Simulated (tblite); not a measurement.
**Run report: C5H5F2O, geometry relaxation (part 1 of 2)**

C5H5F2O, multiplicity 2, computed with GFN2-xTB geometry optimisation, gas phase (tblite 0.8.0).

It belongs to a series of runs on one base structure; here: H added to sp2 C.

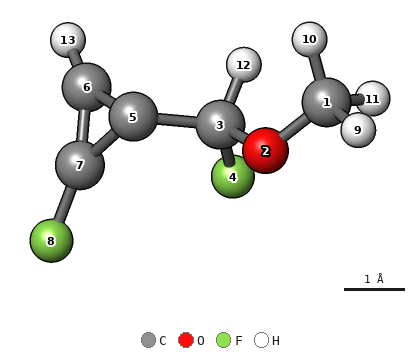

*The structure as given in the input (ball-and-stick view, seen at a tilt; atoms are numbered from 1 in the order of the input).*

Bond lengths as drawn: C–C 1.33 to 1.50 Å, C–F 1.36 Å, C–H 1.09 to 1.13 Å and C–O 1.36 to 1.39 Å.

**Input**
```
{"job": {"kind": "relax", "xc": "GFN2-xTB", "basis": "xTB"}, "charge": 0, "multiplicity": 2}
C     -2.321800    -0.271400    -0.098600
O     -1.108600    -0.842500    -0.312700
C      0.005000    -0.077800     0.015400
F      0.641500    -0.681000     1.060500
C      0.955600     0.142100    -1.100400
C      2.125700     0.981700    -0.733600
C      2.355600    -0.326500    -0.850800
F      3.151400    -1.433800    -0.802900
H     -3.123100    -0.986600    -0.384600
H     -2.460300     0.720000    -0.565200
H     -2.472500    -0.096100     0.990200
H     -0.332100     0.929600     0.398000
H      2.579300     1.942800    -0.494100
```

The first line tells a small driver script what to run in tblite; the rest is the geometry in Å.

Launch command:
```bash
OMP_NUM_THREADS=1 python <driver script> task.json out
```

**Output**
```
step      E/eV     max force
  0    -723.16959    2.526
  1    -723.43924    1.387
  2    -723.51858    0.968
  3    -723.54754    0.994
  4    -723.57017    0.469
  5    -723.58591    0.466
  6    -723.60414    0.321
  7    -723.61347    0.343
  8    -723.62984    0.314
  9    -723.64315    0.356
 10    -723.65558    0.332
 11    -723.66692    0.327
 12    -723.67925    0.343
 13    -723.68970    0.298
 14    -723.69690    0.220
 15    -723.70192    0.167
 16    -723.70622    0.162
 17    -723.71008    0.159
 18    -723.71328    0.115
 19    -723.71583    0.116
 20    -723.71794    0.117
 21    -723.71966    0.091
 22    -723.72112    0.106
 23    -723.72257    0.099
 24    -723.72427    0.122
 25    -723.72630    0.130
 26    -723.72857    0.147
 27    -723.73113    0.164
 28    -723.73445    0.174
 29    -723.73915    0.215
 30    -723.74538    0.262
 31    -723.75220    0.235
 32    -723.75845    0.267
 33    -723.76425    0.216
 34    -723.76975    0.169
 35    -723.77469    0.165
 36    -723.77644    0.268
 37    -723.77931    0.334
 38    -723.78311    0.141
 39    -723.78542    0.096
 40    -723.78753    0.084
 41    -723.78883    0.092
 42    -723.79043    0.088
 43    -723.79234    0.127
 44    -723.79482    0.110
 45    -723.79750    0.113
 46    -723.79959    0.106
 47    -723.80143    0.118
 48    -723.80352    0.151
 49    -723.80574    0.145
 50    -723.80786    0.115
 51    -723.81001    0.137
 52    -723.81247    0.131
 53    -723.81478    0.099
 54    -723.81627    0.094
 55    -723.81730    0.084
 56    -723.81835    0.125
 57    -723.81969    0.134
 58    -723.82117    0.121
 59    -723.82228    0.060
 60    -723.82281    0.052
 61    -723.82309    0.036
 62    -723.82330    0.036
 63    -723.82351    0.036
 64    -723.82374    0.034
 65    -723.82397    0.041
 66    -723.82420    0.034
 67    -723.82445    0.038
 68    -723.82476    0.049
 69    -723.82522    0.065
 70    -723.82590    0.078
 71    -723.82676    0.078
 72    -723.82752    0.056
 73    -723.82796    0.050
 74    -723.82821    0.041
 75    -723.82845    0.042
 76    -723.82874    0.048
 77    -723.82902    0.055
 78    -723.82925    0.061
 79    -723.82948    0.063
 80    -723.82993    0.060
 81    -723.83068    0.088
 82    -723.83166    0.095
 83    -723.83241    0.058
 84    -723.83273    0.041
 85    -723.83288    0.035
 86    -723.83304    0.055
 87    -723.83326    0.061
 88    -723.83361    0.046
 89    -723.83389    0.045
 90    -723.83418    0.044
 91    -723.83455    0.050
 92    -723.83511    0.070
 93    -723.83594    0.085
 94    -723.83700    0.114
 95    -723.83803    0.150
 96    -723.83777    0.152
 97    -723.83927    0.107
 98    -723.83994    0.113
 99    -723.84068    0.058
100    -723.84151    0.185
101    -723.84250    0.136
102    -723.84284    0.104
103    -723.84317    0.031
104    -723.84323    0.024
105    -723.84329    0.020
106    -723.84331    0.014
107    -723.84335    0.023
108    -723.84339    0.021
109    -723.84344    0.017
110    -723.84347    0.010
111    -723.84348    0.009
```

**Trajectory as extended XYZ (Å, eV, eV/Å), 36 of the 112 frames kept, from step=0 to step=111**
```
13
Properties=species:S:1:pos:R:3:forces:R:3 step=0 energy=-723.16959
C    -2.3218   -0.2714   -0.0986   -2.0360   0.6020   1.3680
O    -1.1086   -0.8425   -0.3127    1.5830  -0.7030  -0.7510
C     0.0050   -0.0778    0.0154   -2.1760   0.6430   0.0740
F     0.6415   -0.6810    1.0605    0.2270  -0.2640   0.4530
C     0.9556    0.1421   -1.1004    2.0030  -0.2690   0.7650
C     2.1257    0.9817   -0.7336    1.2260  -0.1780  -0.3030
C     2.3556   -0.3265   -0.8508   -0.0160  -0.8580  -0.7150
F     3.1514   -1.4338   -0.8029   -1.1640   2.0870   0.0140
H    -3.1231   -0.9866   -0.3846    0.6370   0.4720  -0.2080
H    -2.4603    0.7200   -0.5652    0.0400  -0.3990  -0.3150
H    -2.4725   -0.0961    0.9902   -0.0470  -0.0070  -0.1250
H    -0.3321    0.9296    0.3980    0.1710  -0.4580  -0.0910
H     2.5793    1.9428   -0.4941   -0.4480  -0.6680  -0.1650
13
Properties=species:S:1:pos:R:3:forces:R:3 step=3 energy=-723.54754
C    -2.3607   -0.2628   -0.0615    0.1610  -0.0260   0.0000
O    -1.0991   -0.8491   -0.3418   -0.2300   0.2200  -0.1370
C    -0.0432   -0.0679    0.0078    0.2330  -0.1410   0.1150
F     0.6405   -0.6857    1.0816   -0.3430   0.0320   0.1720
C     1.0007    0.1279   -1.0555    0.1480   0.1460   0.2520
C     2.1983    0.9717   -0.7507   -0.0320  -0.7630  -0.4260
C     2.3521   -0.3405   -0.8835   -0.4780   0.8430  -0.2190
F     3.1200   -1.3636   -0.8019    0.6510  -0.6140   0.0110
H    -3.1056   -0.9721   -0.3985   -0.1000  -0.0360  -0.1220
H    -2.4609    0.6983   -0.5802   -0.0880  -0.1450  -0.0710
H    -2.4775   -0.0947    1.0059   -0.0660   0.0030   0.2700
H    -0.3333    0.9201    0.3989   -0.1480  -0.0070   0.0270
H     2.5644    1.9189   -0.4997    0.2920   0.4890   0.1270
13
Properties=species:S:1:pos:R:3:forces:R:3 step=6 energy=-723.60414
C    -2.3635   -0.2647   -0.0488   -0.1300   0.0100  -0.0460
O    -1.1102   -0.8316   -0.3635    0.1810  -0.0180   0.0080
C    -0.0413   -0.0727    0.0212   -0.0830   0.1250   0.0650
F     0.6027   -0.6865    1.1084   -0.2340  -0.0860   0.2030
C     1.0065    0.1357   -1.0259    0.1320  -0.0300  -0.0330
C     2.2271    0.9695   -0.7847   -0.0100   0.1180  -0.0230
C     2.3547   -0.3434   -0.9136    0.2910  -0.0300   0.0330
F     3.1515   -1.3710   -0.8056   -0.0210   0.1490  -0.1380
H    -3.1085   -0.9696   -0.4112   -0.0140  -0.0160   0.0890
H    -2.4724    0.6811   -0.5902   -0.1370   0.0600   0.0860
H    -2.4848   -0.0959    1.0301    0.0090  -0.0800  -0.1620
H    -0.3487    0.9151    0.4017   -0.0820   0.0430   0.0570
H     2.5827    1.9344   -0.4969    0.1000  -0.2450  -0.1370
13
Properties=species:S:1:pos:R:3:forces:R:3 step=10 energy=-723.65558
C    -2.3775   -0.2705   -0.0536    0.0860  -0.0180  -0.1080
O    -1.1039   -0.8025   -0.3913   -0.1510   0.0650  -0.0850
C    -0.0453   -0.0563    0.0499   -0.0140  -0.0520  -0.0240
F     0.4920   -0.7002    1.1883    0.0090   0.1330  -0.0800
C     1.0396    0.1291   -0.9782   -0.0790  -0.1810   0.2380
C     2.2599    0.9768   -0.8339    0.0090  -0.1370   0.1390
C     2.4035   -0.3370   -0.9412   -0.2830   0.0490   0.1670
F     3.2044   -1.3573   -0.8493    0.0830   0.0250  -0.1490
H    -3.1197   -0.9797   -0.4066    0.0330  -0.1290   0.0160
H    -2.5246    0.6775   -0.5801   -0.0550   0.0810   0.0640
H    -2.4914   -0.1193    1.0245    0.0470  -0.0600  -0.0420
H    -0.3856    0.9256    0.4208    0.1500   0.0770  -0.0140
H     2.6442    1.9142   -0.5284    0.1640   0.1490  -0.1220
13
Properties=species:S:1:pos:R:3:forces:R:3 step=13 energy=-723.68970
C    -2.3842   -0.2753   -0.0743   -0.1700   0.0180   0.1480
O    -1.1103   -0.7756   -0.4227    0.0530   0.0930  -0.1520
C    -0.0575   -0.0474    0.0683   -0.1050  -0.0230   0.1020
F     0.4156   -0.6919    1.2345    0.0110   0.0360  -0.0040
C     1.0525    0.0980   -0.9158   -0.0350   0.2090   0.0150
C     2.2775    0.9751   -0.8362   -0.0320   0.0960   0.1360
C     2.4092   -0.3380   -0.9242    0.0600  -0.2700   0.1120
F     3.2451   -1.3353   -0.9096   -0.0010  -0.0640  -0.0810
H    -3.1202   -1.0080   -0.3974    0.0790  -0.0060  -0.1400
H    -2.5723    0.6915   -0.5585    0.0020  -0.0990  -0.0490
H    -2.4859   -0.1481    1.0047    0.0420  -0.0140   0.1480
H    -0.3854    0.9469    0.4311    0.1170  -0.0370  -0.1210
H     2.7115    1.9086   -0.5788   -0.0190   0.0620  -0.1150
13
Properties=species:S:1:pos:R:3:forces:R:3 step=16 energy=-723.70622
C    -2.3974   -0.2776   -0.0696    0.0770  -0.0350   0.0040
O    -1.1149   -0.7511   -0.4501    0.0040   0.0520   0.0740
C    -0.0685   -0.0452    0.0801    0.0970   0.0940  -0.0900
F     0.3832   -0.6848    1.2540   -0.0720  -0.0590   0.0210
C     1.0570    0.1026   -0.8834    0.0520   0.0180  -0.0790
C     2.2877    0.9704   -0.8203    0.0630  -0.0880   0.1210
C     2.4101   -0.3494   -0.9048    0.0760   0.1300   0.0130
F     3.2616   -1.3344   -0.9443   -0.0960  -0.0730  -0.0070
H    -3.1125   -1.0220   -0.4098    0.0060   0.0080  -0.0430
H    -2.5942    0.6861   -0.5539   -0.0640  -0.0440   0.0270
H    -2.4791   -0.1630    1.0139    0.0000  -0.0440   0.0280
H    -0.3738    0.9561    0.4239   -0.0560   0.0900   0.0100
H     2.7366    1.9128   -0.6146   -0.0880  -0.0500  -0.0790
13
Properties=species:S:1:pos:R:3:forces:R:3 step=19 energy=-723.71583
C    -2.3989   -0.2830   -0.0658    0.0490  -0.0090  -0.0290
O    -1.1119   -0.7293   -0.4597    0.0280  -0.0080  -0.0180
C    -0.0665   -0.0303    0.0798   -0.0110   0.0400  -0.0020
F     0.3533   -0.6857    1.2657   -0.0210   0.0650  -0.0900
C     1.0660    0.1094   -0.8751    0.0230  -0.0680   0.0410
C     2.2978    0.9625   -0.7908    0.0740   0.0170   0.0090
C     2.4228   -0.3512   -0.8887   -0.0480  -0.0640  -0.0840
F     3.2586   -1.3460   -0.9684   -0.0450  -0.0650   0.0510
H    -3.1048   -1.0305   -0.4222    0.0410  -0.0070   0.0430
H    -2.6176    0.6781   -0.5452   -0.0390   0.0120   0.0690
H    -2.4742   -0.1802    1.0209   -0.0280  -0.0610  -0.0450
H    -0.3716    0.9739    0.4195   -0.0220   0.0470   0.0360
H     2.7426    1.9128   -0.6491   -0.0010   0.1000   0.0210
13
Properties=species:S:1:pos:R:3:forces:R:3 step=22 energy=-723.72112
C    -2.3956   -0.2877   -0.0669   -0.0480  -0.0040   0.0000
O    -1.1074   -0.7142   -0.4710    0.0050   0.0440  -0.0680
C    -0.0674   -0.0157    0.0799   -0.0230  -0.0010   0.0140
F     0.3280   -0.6781    1.2667    0.0340   0.0510   0.0200
C     1.0766    0.1067   -0.8606    0.0040   0.1050   0.0170
C     2.3170    0.9581   -0.7760   -0.0160  -0.0070  -0.0840
C     2.4268   -0.3572   -0.8907    0.0080   0.0010   0.0100
F     3.2521   -1.3600   -0.9781   -0.0350  -0.0560   0.0400
H    -3.0951   -1.0383   -0.4248    0.0150  -0.0600   0.0000
H    -2.6388    0.6748   -0.5305    0.0130   0.0330   0.0420
H    -2.4747   -0.2003    1.0201    0.0170  -0.0520  -0.0040
H    -0.3742    0.9905    0.4215    0.0200  -0.0220  -0.0310
H     2.7483    1.9218   -0.6686    0.0070  -0.0320   0.0430
13
Properties=species:S:1:pos:R:3:forces:R:3 step=25 energy=-723.72630
C    -2.3967   -0.2934   -0.0677    0.0300  -0.0250  -0.0070
O    -1.1032   -0.6939   -0.4907   -0.0320   0.0450   0.0200
C    -0.0689   -0.0016    0.0791    0.0540   0.0410  -0.0700
F     0.3158   -0.6615    1.2669    0.0150  -0.0230   0.0760
C     1.0848    0.1218   -0.8494   -0.0370  -0.0220  -0.0870
C     2.3344    0.9548   -0.7798   -0.0050  -0.0100  -0.0460
C     2.4292   -0.3637   -0.8955   -0.0340   0.0680   0.0810
F     3.2351   -1.3854   -0.9721   -0.0700   0.0600   0.0210
H    -3.0834   -1.0541   -0.4276   -0.0130  -0.0240  -0.0520
H    -2.6534    0.6762   -0.5092   -0.0130  -0.0100   0.0250
H    -2.4730   -0.2278    1.0202    0.0610  -0.0440   0.0260
H    -0.3756    1.0027    0.4187   -0.0160   0.0540  -0.0140
H     2.7507    1.9265   -0.6720    0.0620  -0.1110   0.0270
13
Properties=species:S:1:pos:R:3:forces:R:3 step=29 energy=-723.73915
C    -2.3936   -0.3141   -0.0691    0.0180  -0.0140   0.0880
O    -1.0928   -0.6374   -0.5300    0.0310  -0.0570   0.0260
C    -0.0671    0.0463    0.0613   -0.1080   0.0110   0.0740
F     0.3018   -0.6197    1.2697   -0.0690   0.0860  -0.1840
C     1.0867    0.1492   -0.8600   -0.0290  -0.0250  -0.0060
C     2.3563    0.9485   -0.7883   -0.0560   0.0210   0.0180
C     2.4151   -0.3718   -0.8703   -0.0690  -0.0860  -0.0950
F     3.1671   -1.4293   -0.9493    0.0800   0.0080   0.0600
H    -3.0527   -1.0946   -0.4508    0.0450   0.1580  -0.0460
H    -2.6912    0.6747   -0.4453   -0.0400  -0.1510   0.0120
H    -2.4439   -0.3111    1.0228    0.0260  -0.0340   0.0250
H    -0.3734    1.0511    0.4028   -0.0050   0.0260  -0.0070
H     2.7832    1.9087   -0.6725    0.1740   0.0560   0.0350
13
Properties=species:S:1:pos:R:3:forces:R:3 step=32 energy=-723.75845
C    -2.3789   -0.3516   -0.0528   -0.0380  -0.0120  -0.0020
O    -1.0805   -0.5594   -0.5797   -0.1200  -0.0490   0.0720
C    -0.0761    0.1252    0.0377   -0.0540  -0.0160  -0.0430
F     0.2679   -0.5432    1.2470   -0.0220   0.0780  -0.1130
C     1.0818    0.1866   -0.8844    0.0410   0.2360   0.1170
C     2.3884    0.9403   -0.8117   -0.0340  -0.0720   0.1000
C     2.3784   -0.3881   -0.8565    0.0840   0.0630  -0.1220
F     3.0728   -1.4867   -0.8917    0.1050   0.0180   0.0460
H    -3.0007   -1.1238   -0.5007   -0.0340   0.0210   0.0450
H    -2.7549    0.6373   -0.3451    0.0330  -0.0410   0.0760
H    -2.3916   -0.4468    1.0374   -0.0040  -0.0250  -0.0700
H    -0.3799    1.1335    0.3776    0.0100  -0.0240  -0.0680
H     2.8689    1.8771   -0.6561    0.0330  -0.1770  -0.0390
13
Properties=species:S:1:pos:R:3:forces:R:3 step=35 energy=-723.77469
C    -2.3761   -0.3823   -0.0411   -0.0290  -0.0210  -0.0360
O    -1.0877   -0.4994   -0.6142   -0.0370   0.0260  -0.0180
C    -0.0940    0.1869    0.0201    0.0650   0.0400  -0.0870
F     0.2119   -0.4770    1.2295    0.0740  -0.0390   0.1360
C     1.0875    0.2357   -0.8723   -0.0130  -0.0100  -0.0970
C     2.4181    0.9267   -0.8068    0.1110  -0.0110   0.1170
C     2.3657   -0.3986   -0.8610   -0.0360   0.0250   0.0050
F     3.0324   -1.5175   -0.8628    0.0160   0.0690  -0.0100
H    -2.9683   -1.1455   -0.5341   -0.1270  -0.0970   0.0410
H    -2.8130    0.5991   -0.2560    0.0740   0.0520   0.0860
H    -2.3524   -0.5579    1.0379   -0.0230  -0.0060  -0.0470
H    -0.3871    1.1998    0.3505   -0.0850   0.0290  -0.0790
H     2.9585    1.8306   -0.6687    0.0100  -0.0560  -0.0120
13
Properties=species:S:1:pos:R:3:forces:R:3 step=38 energy=-723.78311
C    -2.3757   -0.4029   -0.0379   -0.0010  -0.0480   0.0200
O    -1.0938   -0.4635   -0.6321    0.0490   0.0020  -0.1230
C    -0.1011    0.2286   -0.0028   -0.0140   0.0020   0.0360
F     0.2046   -0.4328    1.2156    0.0510   0.0270   0.0580
C     1.0851    0.2690   -0.8875    0.0080  -0.0650  -0.1020
C     2.4332    0.9166   -0.7900    0.0480  -0.0310   0.0570
C     2.3467   -0.4036   -0.8541   -0.0260  -0.0520   0.0030
F     2.9932   -1.5334   -0.8347    0.0060   0.0000  -0.0260
H    -2.9560   -1.1668   -0.5505   -0.0820   0.0400   0.0440
H    -2.8338    0.5809   -0.1884    0.0380  -0.0010   0.0280
H    -2.3247   -0.6295    1.0293   -0.0340  -0.0090   0.0220
H    -0.3926    1.2439    0.3222   -0.0990   0.0110  -0.0570
H     3.0105    1.7941   -0.6681    0.0570   0.1220   0.0410
13
Properties=species:S:1:pos:R:3:forces:R:3 step=41 energy=-723.78883
C    -2.3697   -0.4186   -0.0328    0.0310   0.0200   0.0030
O    -1.0932   -0.4476   -0.6471    0.0000  -0.0540   0.0160
C    -0.1032    0.2526   -0.0210   -0.0010  -0.0220  -0.0650
F     0.2242   -0.3999    1.1989   -0.0190   0.0790  -0.0430
C     1.0828    0.2876   -0.9184    0.0110   0.0280   0.0770
C     2.4441    0.9079   -0.7760   -0.0130   0.0350   0.0000
C     2.3292   -0.4100   -0.8531    0.0570   0.0200   0.0300
F     2.9558   -1.5497   -0.8048    0.0080  -0.0300  -0.0500
H    -2.9564   -1.1706   -0.5555   -0.0440   0.0470   0.0130
H    -2.8319    0.5678   -0.1452    0.0040   0.0080  -0.0010
H    -2.3112   -0.6715    1.0275    0.0340  -0.0350   0.0340
H    -0.4066    1.2683    0.2974   -0.0340  -0.0420  -0.0470
H     3.0317    1.7840   -0.6489   -0.0340  -0.0540   0.0340
13
Properties=species:S:1:pos:R:3:forces:R:3 step=44 energy=-723.79482
C    -2.3630   -0.4300   -0.0261   -0.0440  -0.0030   0.0520
O    -1.0957   -0.4585   -0.6564    0.0600  -0.0900   0.0070
C    -0.1093    0.2642   -0.0487   -0.0180   0.0190  -0.0260
F     0.2430   -0.3567    1.1785   -0.0730   0.0060   0.0240
C     1.0850    0.3078   -0.9359   -0.0210  -0.0640  -0.0110
C     2.4478    0.9028   -0.7540    0.0330   0.0790  -0.0340
C     2.3247   -0.4111   -0.8540    0.0020  -0.0170   0.0550
F     2.9423   -1.5555   -0.7917   -0.0140  -0.0320  -0.0710
H    -2.9813   -1.1567   -0.5480    0.0460   0.0040  -0.0400
H    -2.8178    0.5602   -0.1077    0.0030   0.1100  -0.0100
H    -2.2971   -0.7064    1.0277    0.0670  -0.0370   0.0520
H    -0.4354    1.2755    0.2581   -0.0090   0.0110  -0.0590
H     3.0526    1.7647   -0.6209   -0.0310   0.0130   0.0600
13
Properties=species:S:1:pos:R:3:forces:R:3 step=48 energy=-723.80352
C    -2.3609   -0.4275   -0.0158    0.0440   0.0220  -0.0010
O    -1.0923   -0.5049   -0.6511   -0.0660   0.0400   0.0600
C    -0.1155    0.2504   -0.0695    0.0040  -0.0260   0.0350
F     0.2424   -0.3313    1.1795   -0.0690   0.0150   0.0190
C     1.0885    0.2933   -0.9419    0.0410   0.0110   0.0130
C     2.4469    0.9092   -0.7477   -0.0460  -0.0910   0.0210
C     2.3337   -0.4081   -0.8409   -0.0310   0.0210  -0.0870
F     2.9512   -1.5549   -0.8226    0.0000   0.0340  -0.0010
H    -3.0070   -1.1306   -0.5365    0.0570  -0.0240  -0.0030
H    -2.7846    0.5827   -0.1059    0.1140  -0.0760   0.0640
H    -2.2824   -0.7096    1.0396   -0.0430   0.0460  -0.0700
H    -0.4667    1.2602    0.2132    0.0360   0.0260  -0.0830
H     3.0422    1.7718   -0.5795   -0.0410   0.0040   0.0330
13
Properties=species:S:1:pos:R:3:forces:R:3 step=51 energy=-723.81001
C    -2.3557   -0.4357   -0.0048    0.0770  -0.0390  -0.0230
O    -1.0961   -0.5185   -0.6496    0.1000   0.0400  -0.0850
C    -0.1238    0.2583   -0.0898    0.0410   0.0260   0.0030
F     0.2216   -0.2901    1.1767   -0.0130   0.0710   0.0320
C     1.0925    0.3005   -0.9505   -0.0490  -0.0340   0.0430
C     2.4557    0.9004   -0.7286   -0.0890   0.0470   0.0070
C     2.3296   -0.4127   -0.8512    0.0100  -0.0090  -0.0180
F     2.9402   -1.5628   -0.8314    0.0020   0.0100  -0.0260
H    -3.0060   -1.1255   -0.5378   -0.0100   0.0440   0.0160
H    -2.7529    0.5849   -0.0620    0.0020  -0.0510   0.0090
H    -2.2689   -0.7402    1.0408   -0.0600   0.0060   0.0350
H    -0.4870    1.2760    0.1515    0.0600  -0.0080  -0.0100
H     3.0464    1.7659   -0.5423   -0.0710  -0.1020   0.0180
13
Properties=species:S:1:pos:R:3:forces:R:3 step=54 energy=-723.81627
C    -2.3348   -0.4555    0.0080   -0.0160  -0.0030   0.0120
O    -1.0877   -0.5258   -0.6620   -0.0090  -0.0040   0.0260
C    -0.1309    0.2799   -0.1211   -0.0130   0.0290  -0.0040
F     0.1989   -0.2134    1.1715    0.0210   0.0760   0.0510
C     1.0903    0.3098   -0.9651   -0.0020  -0.0370  -0.0360
C     2.4497    0.8913   -0.7049    0.0250   0.0060  -0.0200
C     2.3192   -0.4179   -0.8591   -0.0020  -0.0340   0.0250
F     2.9160   -1.5748   -0.8390    0.0170  -0.0080  -0.0430
H    -3.0070   -1.1103   -0.5403   -0.0100   0.0230   0.0040
H    -2.7161    0.5728    0.0059   -0.0170  -0.0320  -0.0520
H    -2.2502   -0.7944    1.0453    0.0340  -0.0340  -0.0480
H    -0.5068    1.3025    0.0673    0.0310   0.0360   0.0610
H     3.0550    1.7363   -0.4855   -0.0590  -0.0190   0.0220
```

The GFN2-xTB geometry optimisation behind this (13 atoms in its input) took 0.57 s on one thread of Arm Neoverse V1, with a peak memory of 0.16 GiB. The host was shared with other jobs, which can slow a run.
